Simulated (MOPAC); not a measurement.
## Geometry relaxation of CH5ClN2Si2 (part 1 of 2)

System: CH5ClN2Si2, SMILES N=C1N([SiH3])[SiH]1Cl.
Method: PM6-DH+, closed shell, dispersion DH+ (MOPAC 23.2.5).

The atoms were displaced at random from an optimised geometry.

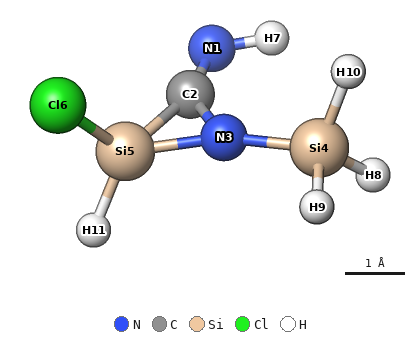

Fig. 1: The structure as given in the input (ball-and-stick view, seen at a tilt; atoms are numbered from 1 in the order of the input). Bond lengths as drawn: Cl–Si 2.05 Å, C–N 1.24 to 1.39 Å, C–Si 1.79 Å, H–N 1.03 Å, H–Si 1.47 to 1.49 Å and N–Si 1.69 to 1.74 Å.

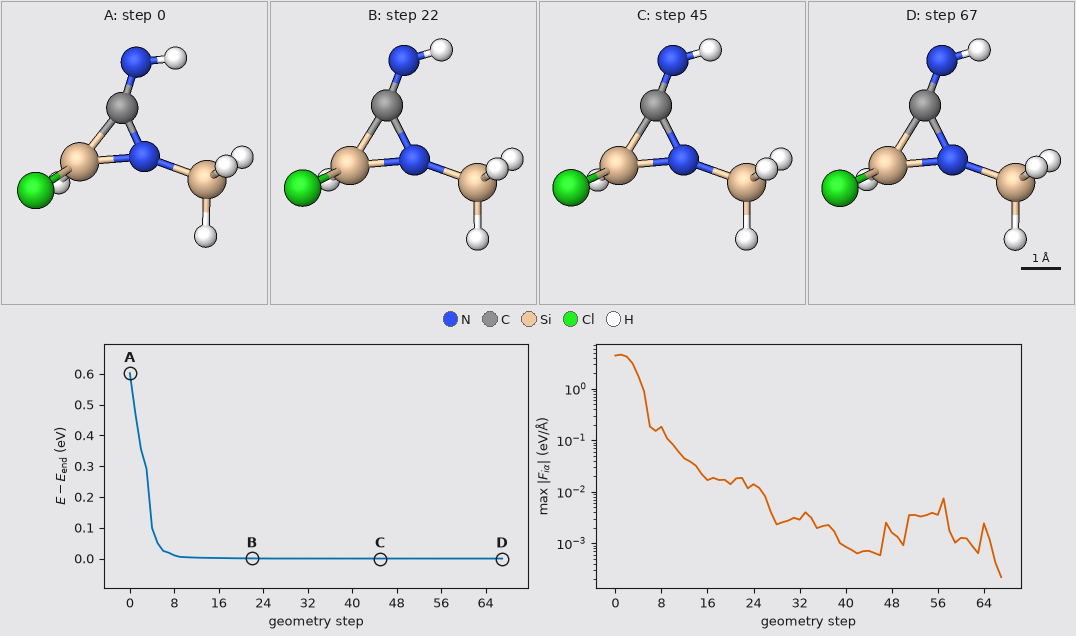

Fig. 2: Frames of the relaxation (ball-and-stick view, seen on its broad side) above the curves, on which the letters mark them (steps are counted from 0).

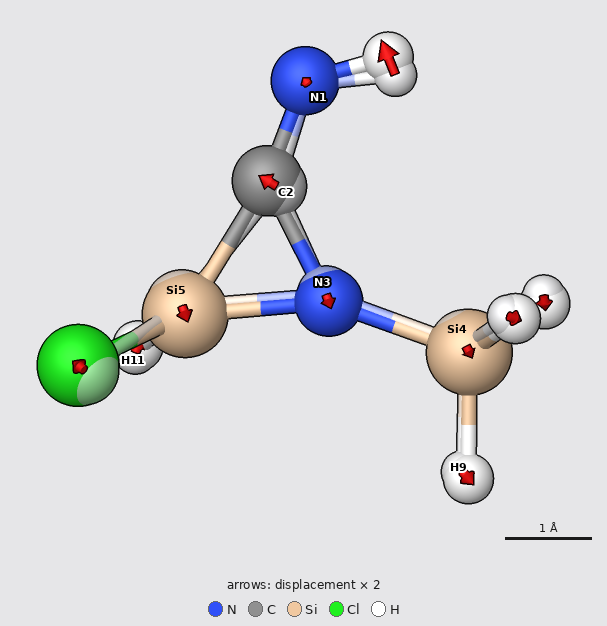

Fig. 3: Start (faint) and end (solid) with the displacements as red arrows, magnified 2 times (ball-and-stick view, seen on its broad side). The two geometries are laid on each other by the best rigid fit. The energy falls by 0.602 eV in 67 geometry steps. The largest force component goes from 4.4 to 0.00022 eV/Å. H7 moves most after the best rigid fit: 0.23 Å. Largest moves by element: H 0.23 Å, C 0.13 Å, Si 0.11 Å, Cl 0.11 Å, N 0.09 Å. Among the contacts that change: C2–N3 1.385 → 1.583 Å, Si5–Cl6 2.049 → 1.997 Å, C2–Si5 1.786 → 1.835 Å, Si5–H11 1.480 → 1.441 Å. Among the angles that change: C2–N1–H7 113.4° → 126.8°, N1–C2–Si5 158.7° → 169.1°, C2–Si5–H11 126.4° → 119.3°. (Atoms are counted from 1 in the order of the input.)

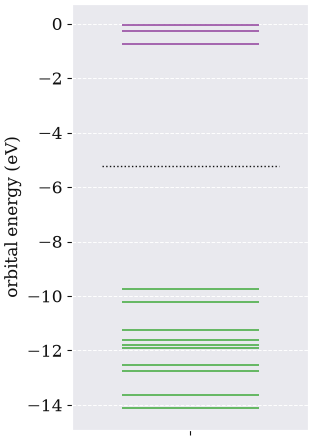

Fig. 4: Orbital energies near the frontier; the dotted line parts filled from empty levels, and levels within 0.02 eV of each other stand side by side. Highest filled −9.73 eV, lowest empty −0.75 eV, 8.98 eV apart.

The input that produced these results follows, with the program's output.

### Input (input.mop)
```
PM6-DH+ EF MULLIK CYCLES=300 GNORM=0.02 DISP PRECISE AUX(PRECISION=9) THREADS=1
CH5ClN2Si2 optimise
N=C1N([SiH3])[SiH]1Cl
N      1.183817     0.296750    -1.978056
C      0.156349     0.228123    -1.279290
N     -0.183531    -0.066619     0.030651
Si     0.724821    -0.476582     1.462433
Si    -1.574995     0.324435    -0.851881
Cl    -2.560021     2.079923    -0.467963
H      2.047676     0.083066    -1.457023
H      1.546621    -1.678549     1.228175
H     -0.245451    -0.750586     2.540872
H      1.611079     0.650634     1.855845
H     -2.598306    -0.717787    -1.089160
```

Command:
```bash
mopac input.mop
```

### Output
```
MOPAC v23.2.5
PM6-DH+ CALCULATION RESULTS

 *  PM6-DH+    - CORRECT DISPERSION AND HYDROGEN BOND TERMS USING PM6-DH+
 *  PRECISE    - TIGHTER CRITERIA TO BE USED
 *  EF         - USE EF ROUTINE FOR MINIMUM SEARCH
 *  THREADS=1  - MULTI-THREADING NOT USED
 *  CYCLES=    - DO A MAXIMUM OF 300 STEPS
 *  GNORM      - EXIT WHEN GRADIENT NORM DROPS BELOW 0.020
 *  AUX        - OUTPUT AUXILIARY INFORMATION
 *  DISP       - PRINT DISPERSION AND HYDROGEN BOND ENERGIES
 *  MULLIK     - THE MULLIKEN ANALYSIS TO BE PERFORMED
PM6-DH+ EF MULLIK CYCLES=300 GNORM=0.02 DISP PRECISE AUX(PRECISION=9) THREADS=1
 CH5ClN2Si2 optimise
 N=C1N([SiH3])[SiH]1Cl
   ATOM   CHEMICAL          X               Y               Z
  NUMBER   SYMBOL      (ANGSTROMS)     (ANGSTROMS)     (ANGSTROMS)

     1       N          1.18381700  *   0.29675000  *  -1.97805600  *
     2       C          0.15634900  *   0.22812300  *  -1.27929000  *
     3       N         -0.18353100  *  -0.06661900  *   0.03065100  *
     4      Si          0.72482100  *  -0.47658200  *   1.46243300  *
     5      Si         -1.57499500  *   0.32443500  *  -0.85188100  *
     6      Cl         -2.56002100  *   2.07992300  *  -0.46796300  *
     7       H          2.04767600  *   0.08306600  *  -1.45702300  *
     8       H          1.54662100  *  -1.67854900  *   1.22817500  *
     9       H         -0.24545100  *  -0.75058600  *   2.54087200  *
    10       H          1.61107900  *   0.65063400  *   1.85584500  *
    11       H         -2.59830600  *  -0.71778700  *  -1.08916000  *

          CARTESIAN COORDINATES

    NO.       ATOM           X           Y           Z

     1         N          1.1838      0.2968     -1.9781
     2         C          0.1563      0.2281     -1.2793
     3         N         -0.1835     -0.0666      0.0307
     4        Si          0.7248     -0.4766      1.4624
     5        Si         -1.5750      0.3244     -0.8519
     6        Cl         -2.5600      2.0799     -0.4680
     7         H          2.0477      0.0831     -1.4570
     8         H          1.5466     -1.6785      1.2282
     9         H         -0.2455     -0.7506      2.5409
    10         H          1.6111      0.6506      1.8558
    11         H         -2.5983     -0.7178     -1.0892

 "Third-Generation Hydrogen-Bonding Corrections for Semiempirical QM Methods and Force Fields"

           Empirical Formula: C H5 N2 Si2 Cl  =    11 atoms

      MOLECULAR POINT GROUP   :   C1

      RHF CALCULATION, NO. OF DOUBLY OCCUPIED LEVELS = 17

          Geometry optimization using EF

          *********************************************
          *                                           *
          *                 WARNING                   *
          *                                           *
          *********************************************

          Dispersion parameters missing for Silicon

          *********************************************
          *                                           *
          *              END OF WARNING               *
          *                                           *
          *********************************************

          DIAGONAL MATRIX USED AS START HESSIAN

 CYCLE:     1 TIME:   0.012 TIME LEFT:  2.00D  GRAD.:   180.774 HEAT: -6.683309
 CYCLE:     2 TIME:   0.004 TIME LEFT:  2.00D  GRAD.:   179.641 HEAT: -9.715034
 CYCLE:     3 TIME:   0.008 TIME LEFT:  2.00D  GRAD.:   144.725 HEAT: -12.37134
 CYCLE:     4 TIME:   0.012 TIME LEFT:  2.00D  GRAD.:   150.306 HEAT: -13.84073
 CYCLE:     5 TIME:   0.012 TIME LEFT:  2.00D  GRAD.:    74.548 HEAT: -18.28699
 CYCLE:     6 TIME:   0.016 TIME LEFT:  2.00D  GRAD.:    39.274 HEAT: -19.42050
 CYCLE:     7 TIME:   0.008 TIME LEFT:  2.00D  GRAD.:     9.327 HEAT: -19.99337
 CYCLE:     8 TIME:   0.008 TIME LEFT:  2.00D  GRAD.:     8.494 HEAT: -20.13277
 CYCLE:     9 TIME:   0.004 TIME LEFT:  2.00D  GRAD.:     8.578 HEAT: -20.33064
 CYCLE:    10 TIME:   0.008 TIME LEFT:  2.00D  GRAD.:     4.907 HEAT: -20.44425
 CYCLE:    11 TIME:   0.008 TIME LEFT:  2.00D  GRAD.:     4.433 HEAT: -20.46821
 CYCLE:    12 TIME:   0.004 TIME LEFT:  2.00D  GRAD.:     2.715 HEAT: -20.48596
 CYCLE:    13 TIME:   0.008 TIME LEFT:  2.00D  GRAD.:     2.391 HEAT: -20.50115
 CYCLE:    14 TIME:   0.008 TIME LEFT:  2.00D  GRAD.:     2.047 HEAT: -20.51012
 CYCLE:    15 TIME:   0.008 TIME LEFT:  2.00D  GRAD.:     1.751 HEAT: -20.51803
 CYCLE:    16 TIME:   0.004 TIME LEFT:  2.00D  GRAD.:     1.123 HEAT: -20.52377
 CYCLE:    17 TIME:   0.008 TIME LEFT:  2.00D  GRAD.:     1.103 HEAT: -20.53030
 CYCLE:    18 TIME:   0.008 TIME LEFT:  2.00D  GRAD.:     1.168 HEAT: -20.53570
 CYCLE:    19 TIME:   0.004 TIME LEFT:  2.00D  GRAD.:     1.110 HEAT: -20.54303
 CYCLE:    20 TIME:   0.008 TIME LEFT:  2.00D  GRAD.:     0.921 HEAT: -20.54793
 CYCLE:    21 TIME:   0.008 TIME LEFT:  2.00D  GRAD.:     0.876 HEAT: -20.55189
 CYCLE:    22 TIME:   0.008 TIME LEFT:  2.00D  GRAD.:     0.876 HEAT: -20.55468
 CYCLE:    23 TIME:   0.004 TIME LEFT:  2.00D  GRAD.:     0.820 HEAT: -20.55790
 CYCLE:    24 TIME:   0.008 TIME LEFT:  2.00D  GRAD.:     0.698 HEAT: -20.56080
 CYCLE:    25 TIME:   0.008 TIME LEFT:  2.00D  GRAD.:     0.593 HEAT: -20.56357
 CYCLE:    26 TIME:   0.008 TIME LEFT:  2.00D  GRAD.:     0.502 HEAT: -20.56564
 CYCLE:    27 TIME:   0.008 TIME LEFT:  2.00D  GRAD.:     0.345 HEAT: -20.56692
 CYCLE:    28 TIME:   0.004 TIME LEFT:  2.00D  GRAD.:     0.174 HEAT: -20.56741
 CYCLE:    29 TIME:   0.008 TIME LEFT:  2.00D  GRAD.:     0.124 HEAT: -20.56742
 CYCLE:    30 TIME:   0.004 TIME LEFT:  2.00D  GRAD.:     0.141 HEAT: -20.56739
 CYCLE:    31 TIME:   0.008 TIME LEFT:  2.00D  GRAD.:     0.168 HEAT: -20.56736
 CYCLE:    32 TIME:   0.008 TIME LEFT:  2.00D  GRAD.:     0.167 HEAT: -20.56736
 CYCLE:    33 TIME:   0.008 TIME LEFT:  2.00D  GRAD.:     0.125 HEAT: -20.56741
 CYCLE:    34 TIME:   0.004 TIME LEFT:  2.00D  GRAD.:     0.162 HEAT: -20.56758
 CYCLE:    35 TIME:   0.008 TIME LEFT:  2.00D  GRAD.:     0.133 HEAT: -20.56761
 CYCLE:    36 TIME:   0.004 TIME LEFT:  2.00D  GRAD.:     0.132 HEAT: -20.56788
 CYCLE:    37 TIME:   0.008 TIME LEFT:  2.00D  GRAD.:     0.115 HEAT: -20.56799
 CYCLE:    38 TIME:   0.008 TIME LEFT:  2.00D  GRAD.:     0.113 HEAT: -20.56841
 CYCLE:    39 TIME:   0.004 TIME LEFT:  2.00D  GRAD.:     0.079 HEAT: -20.56836
 CYCLE:    40 TIME:   0.008 TIME LEFT:  2.00D  GRAD.:     0.067 HEAT: -20.56814
 CYCLE:    41 TIME:   0.008 TIME LEFT:  2.00D  GRAD.:     0.044 HEAT: -20.56830
 CYCLE:    42 TIME:   0.004 TIME LEFT:  2.00D  GRAD.:     0.038 HEAT: -20.56839
 CYCLE:    43 TIME:   0.008 TIME LEFT:  2.00D  GRAD.:     0.029 HEAT: -20.56848
 CYCLE:    44 TIME:   0.004 TIME LEFT:  2.00D  GRAD.:     0.030 HEAT: -20.56849
 CYCLE:    45 TIME:   0.008 TIME LEFT:  2.00D  GRAD.:     0.032 HEAT: -20.56847
 CYCLE:    46 TIME:   0.008 TIME LEFT:  2.00D  GRAD.:     0.039 HEAT: -20.56849
 CYCLE:    47 TIME:   0.004 TIME LEFT:  2.00D  GRAD.:     0.033 HEAT: -20.56849
 CYCLE:    48 TIME:   0.008 TIME LEFT:  2.00D  GRAD.:     0.096 HEAT: -20.56856
 CYCLE:    49 TIME:   0.004 TIME LEFT:  2.00D  GRAD.:     0.056 HEAT: -20.56856
 CYCLE:    50 TIME:   0.008 TIME LEFT:  2.00D  GRAD.:     0.047 HEAT: -20.56858
 CYCLE:    51 TIME:   0.008 TIME LEFT:  2.00D  GRAD.:     0.053 HEAT: -20.56849
 CYCLE:    52 TIME:   0.004 TIME LEFT:  2.00D  GRAD.:     0.193 HEAT: -20.56823
 CYCLE:    53 TIME:   0.008 TIME LEFT:  2.00D  GRAD.:     0.172 HEAT: -20.56837
 CYCLE:    54 TIME:   0.008 TIME LEFT:  2.00D  GRAD.:     0.187 HEAT: -20.56899
 CYCLE:    55 TIME:   0.008 TIME LEFT:  2.00D  GRAD.:     0.199 HEAT: -20.56914
 CYCLE:    56 TIME:   0.004 TIME LEFT:  2.00D  GRAD.:     0.235 HEAT: -20.56976
 CYCLE:    57 TIME:   0.008 TIME LEFT:  2.00D  GRAD.:     0.214 HEAT: -20.56992
 CYCLE:    58 TIME:   0.008 TIME LEFT:  2.00D  GRAD.:     0.352 HEAT: -20.56973
 CYCLE:    59 TIME:   0.004 TIME LEFT:  2.00D  GRAD.:     0.081 HEAT: -20.56976
 CYCLE:    60 TIME:   0.008 TIME LEFT:  2.00D  GRAD.:     0.044 HEAT: -20.56976
 CYCLE:    61 TIME:   0.008 TIME LEFT:  2.00D  GRAD.:     0.052 HEAT: -20.56972
 CYCLE:    62 TIME:   0.004 TIME LEFT:  2.00D  GRAD.:     0.054 HEAT: -20.56969
 CYCLE:    63 TIME:   0.008 TIME LEFT:  2.00D  GRAD.:     0.042 HEAT: -20.56963
 CYCLE:    64 TIME:   0.008 TIME LEFT:  2.00D  GRAD.:     0.036 HEAT: -20.56964
 CYCLE:    65 TIME:   0.008 TIME LEFT:  2.00D  GRAD.:     0.127 HEAT: -20.56970
 CYCLE:    66 TIME:   0.004 TIME LEFT:  2.00D  GRAD.:     0.055 HEAT: -20.56968
 CYCLE:    67 TIME:   0.008 TIME LEFT:  2.00D  GRAD.:     0.022 HEAT: -20.56967
 CYCLE:    68 TIME:   0.008 TIME LEFT:  2.00D  GRAD.:     0.014 HEAT: -20.56968

     GRADIENT =  0.01356 IS LESS THAN CUTOFF =  0.02000

 -------------------------------------------------------------------------------
 PM6-DH+ EF MULLIK CYCLES=300 GNORM=0.02 DISP PRECISE AUX(PRECISION=9) THREADS=1
 CH5ClN2Si2 optimise
 N=C1N([SiH3])[SiH]1Cl

     GEOMETRY OPTIMISED USING EIGENVECTOR FOLLOWING (EF).
     SCF FIELD WAS ACHIEVED

                              PM6-DH+ CALCULATION

          FINAL HEAT OF FORMATION =        -20.56968 KCAL/MOL =     -86.06354 KJ/MOL

          TOTAL ENERGY            =     -21933.20901 KCAL/MOL = ELECTRONIC ENERGY + CORE-CORE REPULSION
          ENERGY OF ATOMS         =      21913.75435 KCAL/MOL
                              SUM =        -19.45466 KCAL/MOL
          DISPERSION ENERGY       =         -0.62033 KCAL/MOL
          MM CORRECTION FOR >N-   =         -0.49468 KCAL/MOL
                              SUM =        -20.56968 KCAL/MOL = FINAL HEAT OF FORMATION

          TOTAL ENERGY            =       -951.11396 EV
          ELECTRONIC ENERGY       =      -3263.55512 EV
          CORE-CORE REPULSION     =       2312.44115 EV
          COSMO AREA              =        166.69 SQUARE ANGSTROMS
          COSMO VOLUME            =        166.10 CUBIC ANGSTROMS

          GRADIENT NORM           =          0.01356          =       0.00409 PER ATOM
          IONIZATION POTENTIAL    =          9.731535 EV
          HOMO LUMO ENERGIES (EV) =         -9.732 -0.746
          NO. OF FILLED LEVELS    =         17
          MOLECULAR WEIGHT        =        136.6879         POINT GROUP:  C1

          MOLECULAR DIMENSIONS (Angstroms)

            Atom       Atom       Distance
            H     8   Cl     6     5.86662
            H     9    H     7     4.98632
            H    10    H    11     4.35468

          SCF CALCULATIONS        =         71

          WALL-CLOCK TIME         =      0.480 SECONDS
          COMPUTATION TIME        =      0.479 SECONDS

   ATOM   CHEMICAL          X               Y               Z
  NUMBER   SYMBOL      (ANGSTROMS)     (ANGSTROMS)     (ANGSTROMS)
```
